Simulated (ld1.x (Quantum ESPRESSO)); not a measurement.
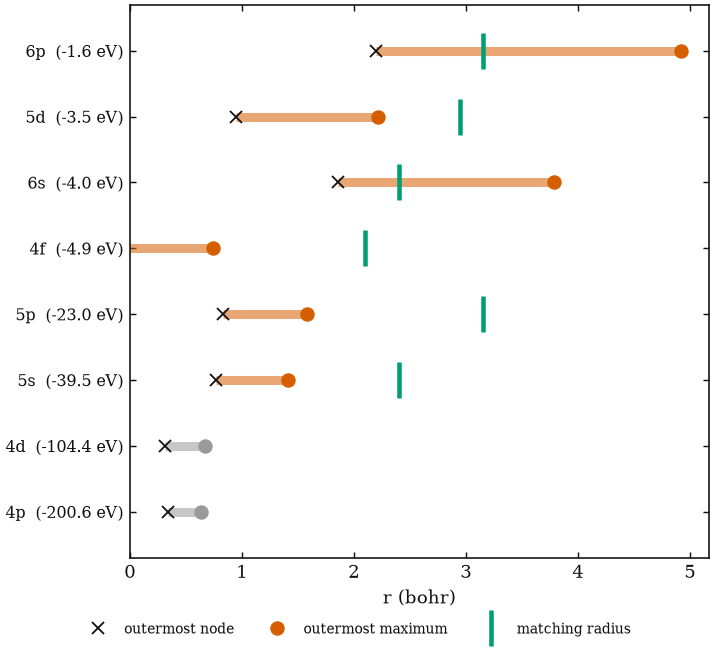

Outer shells of the all-electron reference atom: each bar runs from the outermost node (or the nucleus) to the outermost maximum of u(r); the tick is the radius chosen for the pseudo-wave. Shells without a tick have no pseudo-wave of their own. Levels, nodes and maxima are from ld1.x, scalar-relativistic.

- Radii against the shells: 5s: 2.40 bohr, outside the maximum; 5p: 3.15 bohr, outside the maximum; 4f: 2.10 bohr, outside the maximum; 6s: 2.40 bohr, between node and maximum; 5d: 2.95 bohr, outside the maximum; 6p: 3.15 bohr, between node and maximum. The s and p channels couldn't be tested for ghost states or cutoffs, since the overlap operator isn't positive definite there.

## Run report: La, pseudopotential generation (part 1 of 2)

- system: lanthanum (La, Z = 57), core [Kr] 4d10, reference valence 4f0 5s2 5p6 5d1 6s1.5 6p0.5, valence charge 11.
- method: PAW potential, PBE, scalar-relativistic, made with ld1.x (Quantum ESPRESSO) 7.5

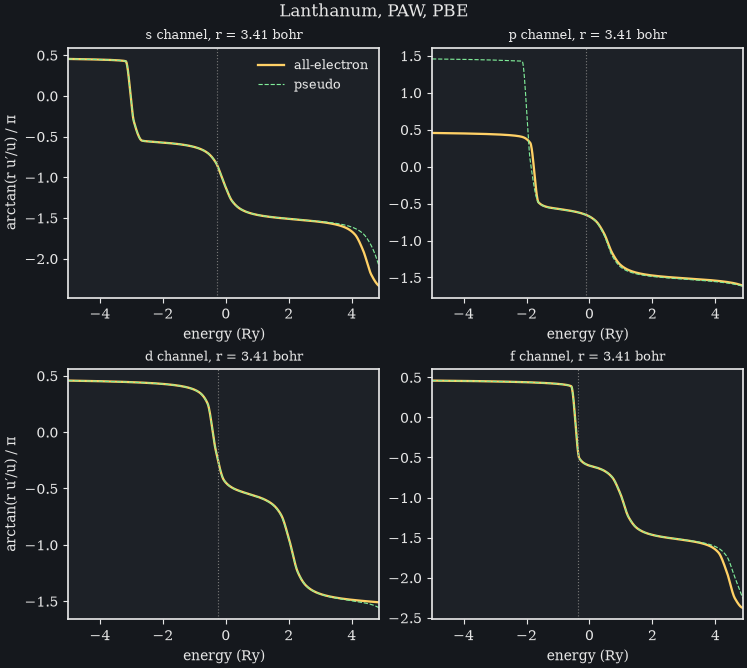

Unwrapped phase arctan(r u′/u) in units of π against energy, all-electron (solid) and pseudo (dashed); the pseudo phase is matched to the all-electron one at the reference energy. Here u = r R(r). A near-vertical step is a level narrower than the spacing of the points behind the curves. The dotted line marks the reference energy of the channel.

- Range over which the phases agree within 0.05 rad: s: up to about 3.5 Ry; p: between about -1.7 and 0.4 Ry; d: up to about 4.4 Ry; f: up to about 3.8 Ry.
- First channel to depart above its reference energy: the p channel: its phase error passes 0.05 rad 0.5 Ry above its reference energy, against 3.8 Ry for s. The potential isn't sound: its overlap operator has a negative eigenvalue, -0.35.

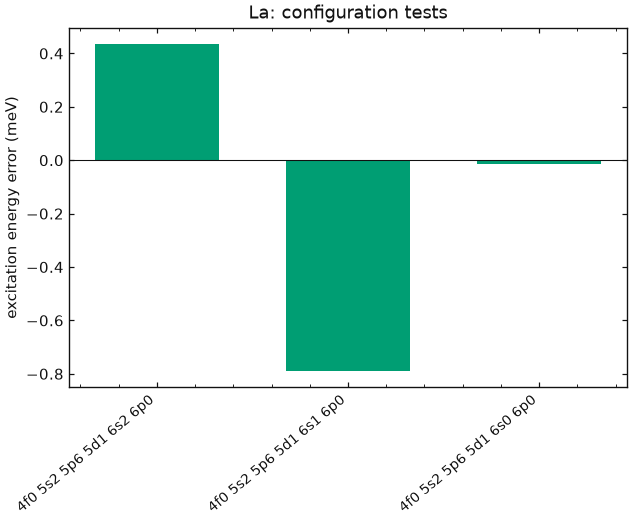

Errors, all-electron minus pseudo, of the energies of valence configurations relative to the unpolarised reference 4f0 5s2 5p6 5d1 6s1.5 6p0.5. Not all tests gave a result: test run stopped at test 4 of 7 (negative norm?).

- Worst configuration: 4f0 5s2 5p6 5d1 6s1 6p0 (charge +1): the error is -0.8 meV on an all-electron energy of +4.79 eV relative to the reference, or 0.016 %.
- Errors in meV: 4f0 5s2 5p6 5d1 6s2 6p0: +0.4; 4f0 5s2 5p6 5d1 6s1 6p0: -0.8; 4f0 5s2 5p6 5d1 6s0 6p0: 0.0.
- Configurations within 10 meV and within 50 meV: 3 and 3 of 3.

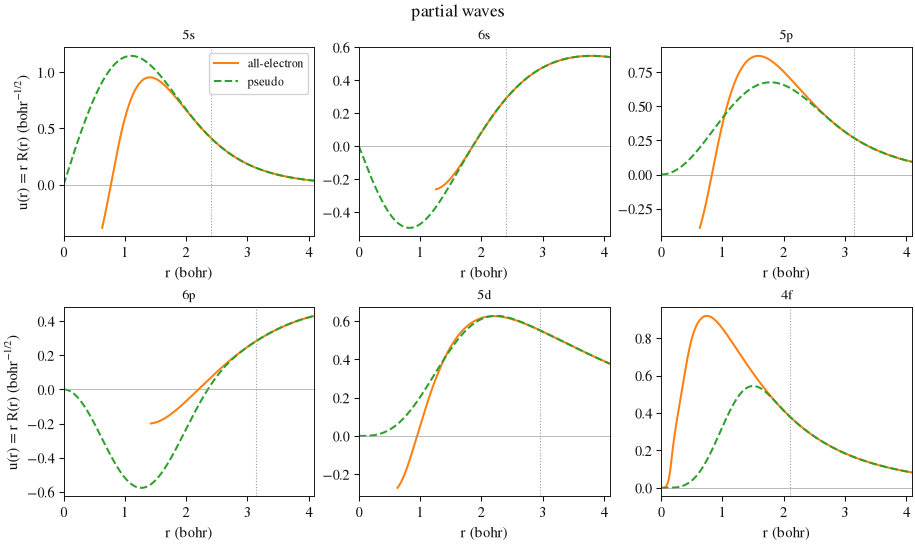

Pseudo-waves (dashed) against the all-electron radial functions (solid). Dotted lines mark the matching radii. The innermost oscillations of some all-electron curves aren't drawn. Pseudo-waves: 5s has no node; 6s has a node at about 1.9 bohr; 5p has no node; 6p has a node at about 2.4 bohr; 5d has no node; 4f has no node. A node in 6s and 6p is allowed, since a lower shell of the same l is also in the valence.

These pictures come from the run below.

### The input
```
 &input
   title='La', zed=57., rel=1, dft='PBE', iswitch=3,
   config='[Xe] 4f0 5d1 6s1.5 6p0.5',
   nld=4, rlderiv=3.40, eminld=-5.0, emaxld=5.0, deld=0.02
 /
 &inputp
   pseudotype=3, lpaw=.true., tm=.true., lloc=-1, rcloc=2.65,
   nlcc=.true., new_core_ps=.true.,
   which_augfun='BESSEL', rmatch_augfun=2.05,
   file_pseudopw='La.UPF', file_wfcaegen='ae.wfc', file_wfcncgen='nc.wfc', file_beta='beta', file_chi='chi', file_wfcusgen='us.wfc'
 /
8
5S  1  0   2.00   0.00  2.00  2.40  0.0
6S  2  0   1.50   0.00  2.00  2.40  0.0
5P  2  1   6.00   0.00  2.55  3.15  0.0
6P  3  1   0.50   0.00  2.55  3.15  0.0
5D  3  2   1.00   0.00  2.10  2.95  0.0
5D  3  2   0.00   2.50  2.10  2.95  0.0
4F  4  3   0.00   0.00  1.90  2.10  0.0
4F  4  3   0.00   0.90  1.90  2.10  0.0
 &test
   configts(1)='4f0 5s2 5p6 5d1 6s1.5 6p0.5'
 /
```

### Input of the test run
```
 &input
   title='La', zed=57., rel=1, dft='PBE', iswitch=2,
   config='[Xe] 4f0 5d1 6s1.5 6p0.5'
 /
 &test
   file_pseudo='La.UPF', nconf=8,
   configts(1)='4f0 5s2 5p6 5d1 6s1.5 6p0.5',
   configts(2)='4f0 5s2 5p6 5d1 6s2 6p0',
   configts(3)='4f0 5s2 5p6 5d1 6s1 6p0',
   configts(4)='4f0 5s2 5p6 5d1 6s0 6p0',
   configts(5)='4f1 5s2 5p6 5d0 6s1 6p0',
   configts(6)='4f1 5s2 5p6 5d1 6s0 6p0',
   configts(7)='4f0 5s2 5p6 5d0 6s2 6p1',
   configts(8)='4f0 5s2 5p6 5d1 6s1 6p1'
 /
```

Run as:
```bash
ld1.x < La.in > La.out
```

### Log
```
     Program LD1 v.7.5
     --------------------------- All-electron run ----------------------------

     La
     scalar relativistic calculation

     atomic number is 57.00
     dft =PBE   lsd =0 sic =0 latt =0  beta=0.20 tr2=1.0E-14
     Exchange-correlation= PBE
                           (   1   4   3   4   0   0   0)
     mesh =1253 r(mesh) = 100.17801 a.u. xmin = -7.00 dx = 0.01250
     1 Ry =  13.60569312 eV, c = 137.03599908

     n l     nl                  e(Ry)          e(Ha)          e(eV)
     1 0     1S 1( 2.00)     -2848.3046     -1424.1523    -38753.1579
     2 0     2S 1( 2.00)      -453.4556      -226.7278     -6169.5776
     2 1     2P 1( 6.00)      -406.4021      -203.2010     -5529.3817
     3 0     3S 1( 2.00)       -97.0221       -48.5111     -1320.0533
     3 1     3P 1( 6.00)       -81.9990       -40.9995     -1115.6528
     4 0     4S 1( 2.00)       -19.6264        -9.8132      -267.0301
     4 1     4P 1( 6.00)       -14.7416        -7.3708      -200.5692
     3 2     3D 1(10.00)       -60.4219       -30.2109      -822.0812
     5 0     5S 1( 2.00)        -2.9024        -1.4512       -39.4894
     5 1     5P 1( 6.00)        -1.6873        -0.8437       -22.9572
     4 2     4D 1(10.00)        -7.6746        -3.8373      -104.4187
     4 3     4F 1( 0.00)        -0.3607        -0.1803        -4.9070
     5 2     5D 1( 1.00)        -0.2600        -0.1300        -3.5375
     6 0     6S 1( 1.50)        -0.2935        -0.1468        -3.9936
     6 1     6P 1( 0.50)        -0.1187        -0.0594        -1.6154

     final scf error:  2.2E-15 reached in  24 iterations

     Etot =  -16986.491366 Ry,   -8493.245683 Ha, -231112.988767 eV

     Ekin =   17968.549790 Ry,    8984.274895 Ha,  244474.574312 eV
     Encl =  -41106.312186 Ry,  -20553.156093 Ha, -559279.869021 eV
     Eh   =    6557.415320 Ry,    3278.707660 Ha,   89218.180523 eV
     Exc  =    -406.144291 Ry,    -203.072145 Ha,   -5525.874580 eV

     normalization and overlap integrals

     s(1S/1S) =  1.000000  <r> =   0.0251  <r2> =    0.0009  r(max) =   0.0161
     s(2S/2S) =  1.000000  <r> =   0.1074  <r2> =    0.0136  r(max) =   0.0914
     s(2P/2P) =  1.000000  <r> =   0.0942  <r2> =    0.0108  r(max) =   0.0729
     s(3S/3S) =  1.000000  <r> =   0.2852  <r2> =    0.0929  r(max) =   0.2610
     s(3P/3P) =  1.000000  <r> =   0.2832  <r2> =    0.0930  r(max) =   0.2546
     s(4S/4S) =  1.000000  <r> =   0.6542  <r2> =    0.4826  r(max) =   0.6108
     s(4P/4P) =  1.000000  <r> =   0.6931  <r2> =    0.5459  r(max) =   0.6341
     s(3D/3D) =  1.000000  <r> =   0.2600  <r2> =    0.0797  r(max) =   0.2111
     s(5S/5S) =  1.000000  <r> =   1.5567  <r2> =    2.7206  r(max) =   1.4112
     s(5P/5P) =  1.000000  <r> =   1.8019  <r2> =    3.6770  r(max) =   1.5792
     s(4D/4D) =  1.000000  <r> =   0.7675  <r2> =    0.6831  r(max) =   0.6750
     s(4F/4F) =  1.000000  <r> =   1.1772  <r2> =    1.8582  r(max) =   0.7460
     s(5D/5D) =  1.000000  <r> =   2.9511  <r2> =   10.4696  r(max) =   2.2132
     s(6S/6S) =  1.000000  <r> =   4.3860  <r2> =   21.7484  r(max) =   3.7884
     s(6P/6P) =  1.000000  <r> =   5.8938  <r2> =   39.7127  r(max) =   4.9256

     ------------------------ End of All-electron run ------------------------

     --------------------- Generating PAW atomic setup --------------------

      Generating local potential from pseudized AE potential:
      Matching radius rcloc =   2.6500

      Local pseudo, rcloc= 2.670 Estimated cut-off energy=     3.51 Ry

      Computing core charge for nlcc:

       r > 1.14 : true rho core
      Core charge pseudized with two Bessel functions
      Integrated core pseudo-charge :  21.01
      Wfc-us  5S rcutus= 2.416  Estimated cut-off energy=     9.42 Ry
      Wfc-us  6S rcutus= 2.416  Estimated cut-off energy=    18.81 Ry
      Wfc-us  5P rcutus= 3.180  Estimated cut-off energy=     8.65 Ry
      Wfc-us  6P rcutus= 3.180  Estimated cut-off energy=    16.19 Ry
      Wfc-us  5D rcutus= 2.950  Estimated cut-off energy=    13.14 Ry
      Wfc-us  5D rcutus= 2.950  Estimated cut-off energy=    11.66 Ry
      Wfc-us  4F rcutus= 2.079  Estimated cut-off energy=    37.00 Ry
      Wfc-us  4F rcutus= 2.079  Estimated cut-off energy=    31.29 Ry

     Required augmentation: BESSEL   radius:    2.050000
     Suggested rho cutoff for augmentation:  36.67 Ry

     Estimated PAW energy = -457.788329 Ryd

     The PAW screened D coefficients
     4.00741     1.81855     0.00000     0.00000     0.00000     0.00000
     0.00000     0.00000
     1.81855     0.74356     0.00000     0.00000     0.00000     0.00000
     0.00000     0.00000
     0.00000     0.00000    -0.49089     0.60297     0.00000     0.00000
     0.00000     0.00000
     0.00000     0.00000     0.60297     0.35438     0.00000     0.00000
     0.00000     0.00000
     0.00000     0.00000     0.00000     0.00000     0.01342     0.01268
     0.00000     0.00000
     0.00000     0.00000     0.00000     0.00000     0.01268     0.33331
     0.00000     0.00000
     0.00000     0.00000     0.00000     0.00000     0.00000     0.00000
    -1.33692    -0.13796
     0.00000     0.00000     0.00000     0.00000     0.00000     0.00000
    -0.13796     0.21177

     The PAW descreened D coefficients (US)
     0.13568    -0.13020     0.00000     0.00000     0.00000     0.00000
     0.00000     0.00000
    -0.13020    -0.21896     0.00000     0.00000     0.00000     0.00000
     0.00000     0.00000
     0.00000     0.00000     1.73109    -0.69952     0.00000     0.00000
     0.00000     0.00000
     0.00000     0.00000    -0.69952    -1.30652     0.00000     0.00000
     0.00000     0.00000
     0.00000     0.00000     0.00000     0.00000     0.26780     0.79868
     0.00000     0.00000
     0.00000     0.00000     0.00000     0.00000     0.79868     1.17986
     0.00000     0.00000
     0.00000     0.00000     0.00000     0.00000     0.00000     0.00000
     3.21009     2.53878
     0.00000     0.00000     0.00000     0.00000     0.00000     0.00000
     2.53878     1.72166

     ------------------- End of pseudopotential generation -------------------

     --------------------------- All-electron run ----------------------------

     La
     scalar relativistic calculation

     atomic number is 57.00
     dft = SLA  PW   PBX  PBC   lsd =0 sic =0 latt =0  beta=0.20 tr2=1.0E-14
     Exchange-correlation=  SLA  PW   PBX  PBC
                           (   1   4   3   4   0   0   0)
     mesh =1253 r(mesh) = 100.17801 a.u. xmin = -7.00 dx = 0.01250
     1 Ry =  13.60569312 eV, c = 137.03599908

     n l     nl                  e(Ry)          e(Ha)          e(eV)
     1 0     1S 1( 2.00)     -2848.3046     -1424.1523    -38753.1579
     2 0     2S 1( 2.00)      -453.4556      -226.7278     -6169.5776
     2 1     2P 1( 6.00)      -406.4021      -203.2010     -5529.3817
     3 0     3S 1( 2.00)       -97.0221       -48.5111     -1320.0533
     3 1     3P 1( 6.00)       -81.9990       -40.9995     -1115.6528
     4 0     4S 1( 2.00)       -19.6264        -9.8132      -267.0301
     4 1     4P 1( 6.00)       -14.7416        -7.3708      -200.5692
     3 2     3D 1(10.00)       -60.4219       -30.2109      -822.0812
     5 0     5S 1( 2.00)        -2.9024        -1.4512       -39.4894
     5 1     5P 1( 6.00)        -1.6873        -0.8437       -22.9572
     4 2     4D 1(10.00)        -7.6746        -3.8373      -104.4187
     4 3     4F 1( 0.00)        -0.3607        -0.1803        -4.9070
     5 2     5D 1( 1.00)        -0.2600        -0.1300        -3.5375
     6 0     6S 1( 1.50)        -0.2935        -0.1468        -3.9936
     6 1     6P 1( 0.50)        -0.1187        -0.0594        -1.6154

     final scf error:  2.2E-15 reached in  24 iterations

     Etot =  -16986.491366 Ry,   -8493.245683 Ha, -231112.988767 eV

     Ekin =   17968.549790 Ry,    8984.274895 Ha,  244474.574312 eV
     Encl =  -41106.312186 Ry,  -20553.156093 Ha, -559279.869021 eV
     Eh   =    6557.415320 Ry,    3278.707660 Ha,   89218.180523 eV
     Exc  =    -406.144291 Ry,    -203.072145 Ha,   -5525.874580 eV

     normalization and overlap integrals

     s(1S/1S) =  1.000000  <r> =   0.0251  <r2> =    0.0009  r(max) =   0.0161
     s(2S/2S) =  1.000000  <r> =   0.1074  <r2> =    0.0136  r(max) =   0.0914
     s(2P/2P) =  1.000000  <r> =   0.0942  <r2> =    0.0108  r(max) =   0.0729
     s(3S/3S) =  1.000000  <r> =   0.2852  <r2> =    0.0929  r(max) =   0.2610
     s(3P/3P) =  1.000000  <r> =   0.2832  <r2> =    0.0930  r(max) =   0.2546
     s(4S/4S) =  1.000000  <r> =   0.6542  <r2> =    0.4826  r(max) =   0.6108
     s(4P/4P) =  1.000000  <r> =   0.6931  <r2> =    0.5459  r(max) =   0.6341
     s(3D/3D) =  1.000000  <r> =   0.2600  <r2> =    0.0797  r(max) =   0.2111
     s(5S/5S) =  1.000000  <r> =   1.5567  <r2> =    2.7206  r(max) =   1.4112
     s(5P/5P) =  1.000000  <r> =   1.8019  <r2> =    3.6770  r(max) =   1.5792
     s(4D/4D) =  1.000000  <r> =   0.7675  <r2> =    0.6831  r(max) =   0.6750
     s(4F/4F) =  1.000000  <r> =   1.1772  <r2> =    1.8582  r(max) =   0.7460
     s(5D/5D) =  1.000000  <r> =   2.9511  <r2> =   10.4696  r(max) =   2.2132
     s(6S/6S) =  1.000000  <r> =   4.3860  <r2> =   21.7484  r(max) =   3.7884
     s(6P/6P) =  1.000000  <r> =   5.8938  <r2> =   39.7127  r(max) =   4.9256

     ------------------------ End of All-electron run ------------------------

     Computing logarithmic derivative in   3.40661
     Computing logarithmic derivative in   3.40661
     Computing the partial wave expansion
     R is outside the sphere for l=    0 j= 0.00
     R is outside the sphere for l=    0 j= 0.00
     R is outside the sphere for l=    1 j= 0.00
     R is outside the sphere for l=    1 j= 0.00
     R is outside the sphere for l=    2 j= 0.00
     R is outside the sphere for l=    2 j= 0.00
     R is outside the sphere for l=    3 j= 0.00
     R is outside the sphere for l=    3 j= 0.00

     ---------------------- Testing the pseudopotential ----------------------

     La
     scalar relativistic calculation

     atomic number is 57.00   valence charge is 11.00
     dft = SLA  PW   PBX  PBC   lsd =0 sic =0 latt =0  beta=0.20 tr2=1.0E-14
     mesh =1253 r(mesh) = 100.17801 xmin = -7.00 dx = 0.01250

     n l     nl             e AE (Ry)        e PS (Ry)    De AE-PS (Ry)
     4 3     4F   1( 0.00)       -0.36066       -0.36084        0.00018
     1 0     5S   1( 2.00)       -2.90242       -2.90256        0.00015
     2 1     5P   1( 6.00)       -1.68732       -1.68744        0.00012
     3 2     5D   1( 1.00)       -0.26000       -0.26001        0.00001
     2 0     6S   1( 1.50)       -0.29353       -0.29353        0.00000
     3 1     6P   1( 0.50)       -0.11873       -0.11872       -0.00001

     eps = 6.3E-16  iter = 12

     Etot =  -16986.491366 Ry,   -8493.245683 Ha, -231112.988767 eV
     Etotps =  -457.788329 Ry,    -228.894164 Ha,   -6228.527516 eV

     Ekin =     107.288561 Ry,      53.644281 Ha,    1459.735238 eV
     Encl =    -207.760645 Ry,    -103.880323 Ha,   -2826.727584 eV
     Ehrt =      48.827587 Ry,      24.413793 Ha,     664.333159 eV
     Ecxc =    -406.143831 Ry,    -203.071916 Ha,   -5525.868329 eV
     (Ecc =     -57.166455 Ry,     -28.583227 Ha,    -777.789241 eV)

     ---------------------- End of pseudopotential test ----------------------
```

### Output of the test run (extracts)
```
     ---------------------- Testing the pseudopotential ----------------------

     La
     scalar relativistic calculation

     atomic number is 57.00   valence charge is 11.00
     dft =SLA  PW   PBX  PBC   lsd =0 sic =0 latt =0  beta=0.20 tr2=1.0E-14
     mesh =1253 r(mesh) = 100.17801 xmin = -7.00 dx = 0.01250

     n l     nl             e AE (Ry)        e PS (Ry)    De AE-PS (Ry)
     4 3     4F   1( 0.00)       -0.36066       -0.36084        0.00018
     1 0     5S   1( 2.00)       -2.90242       -2.90256        0.00015
     2 1     5P   1( 6.00)       -1.68732       -1.68744        0.00012
     3 2     5D   1( 1.00)       -0.26000       -0.26001        0.00001
     2 0     6S   1( 1.50)       -0.29353       -0.29353        0.00000
     3 1     6P   1( 0.50)       -0.11873       -0.11872       -0.00001

     eps = 6.3E-16  iter = 12

     Etot =  -16986.491366 Ry,   -8493.245683 Ha, -231112.988767 eV
     Etotps =  -457.788329 Ry,    -228.894164 Ha,   -6228.527516 eV

     Ekin =     107.288561 Ry,      53.644281 Ha,    1459.735238 eV
     Encl =    -207.760645 Ry,    -103.880323 Ha,   -2826.727584 eV
     Ehrt =      48.827587 Ry,      24.413793 Ha,     664.333159 eV
     Ecxc =    -406.143831 Ry,    -203.071916 Ha,   -5525.868329 eV
     (Ecc =     -57.166455 Ry,     -28.583227 Ha,    -777.789241 eV)

     ---------------------- End of pseudopotential test ----------------------
```

(Continued in part 2.) Outcome of the run: generated, but the overlap operator is not positive, so unusable.

Run time: the calculation behind this needed 4.8 s of wall time on one thread (processor not recorded).
